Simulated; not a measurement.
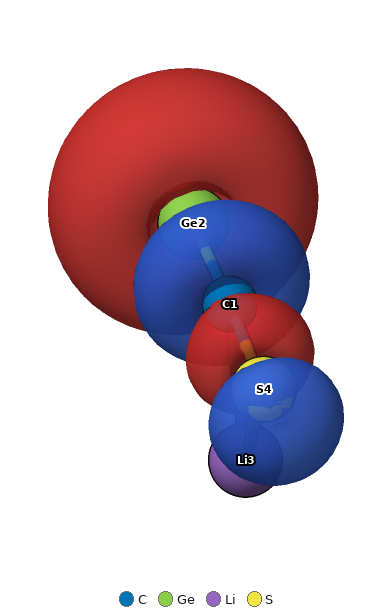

CGeLiS (doublet). The HOMO−1 (β) at ±0.1 Å⁻³ᐟ² (blue and red are the two phases), seen at an oblique angle.

Geometry: PBE0-D3(BJ)/pcseg-1.

Computed with an electronic-structure code, isolated molecule in a Gaussian basis; Kohn-Sham density functional theory, functional PBE0.

Q: What is the character of this orbital?

A: It lies mainly on Ge2 (about 70 %), C1 (about 20 %) and S4 (about 10 %); it is symmetric in the molecular plane (an in-plane orbital: σ, lone-pair or in-plane π type). Its energy is −7.59 eV.

Cost: the run behind this (4 atoms in its input) took 49 s (wall time) on one thread of AMD EPYC (Zen 3). The host was shared, so the time is rough. The program was a development build.
